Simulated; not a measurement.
Input file:

```
crystal:
  periodic: [false, false, false]
  atoms:
    - { symbol: C, position_ang: [-2.3511, 0.4685, 0.1429] }
    - { symbol: Si, position_ang: [-0.5925, 0.7086, 0.4968] }
    - { symbol: Cl, position_ang: [-0.3739, 0.5824, 2.5206] }
    - { symbol: C, position_ang: [0.4874, -0.6141, -0.4105] }
    - { symbol: O, position_ang: [0.147, -1.9956, -0.0271] }
    - { symbol: Si, position_ang: [2.1935, 0.0019, -0.2745] }
    - { symbol: H, position_ang: [-2.9646, 1.2779, 0.6509] }
    - { symbol: H, position_ang: [-2.7233, -0.4514, 0.4439] }
    - { symbol: H, position_ang: [-2.5883, 0.6264, -0.8996] }
    - { symbol: H, position_ang: [-0.1721, 2.0828, 0.1151] }
    - { symbol: H, position_ang: [0.1208, -0.5663, -1.4431] }
    - { symbol: H, position_ang: [0.7728, -2.5652, -0.4802] }
    - { symbol: H, position_ang: [2.6392, 0.0486, 1.11] }
    - { symbol: H, position_ang: [2.3315, 1.3284, -0.8971] }
    - { symbol: H, position_ang: [3.0517, -0.9836, -1.0187] }
basis:
  gaussian: { orbitals: "6-31G*" }
hamiltonian:
  xc: hf
relax:
  f_tol: 0.02
  max_steps: 50
output:
  orbitals: {}
```

Run with:

```sh
dft run input.yaml --threads 2 --pin off --max-ram 3072MiB --backend cpu --events-out ev --progress --plain --runs-dir out
```

The fields are those of the relaxed geometry.

Theory: RHF/6-31G*.

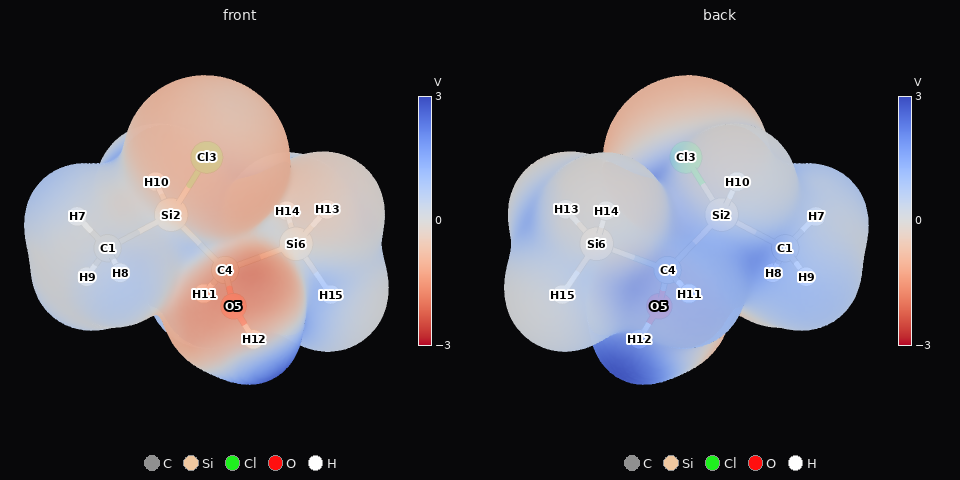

C2H9ClOSi2. The molecular electrostatic potential painted on the density surface at 0.002 e/bohr³, seen from the front and from behind; red is negative and blue positive.

Describe the electrostatic potential map.

The most negative region (about −1.6 V, or −37 kcal/mol for a unit charge) lies over O5, the most positive (about +2.7 V, or +62 kcal/mol for a unit charge) over H12. O5 is a likely acceptor of a hydrogen bond.

The run behind this (15 atoms in its input) took 36 s (wall time) on 2 threads of AMD EPYC 7R13 (Zen 3), with a peak memory of 0.33 GiB. The host was shared, so the time is rough. The program was a development build.
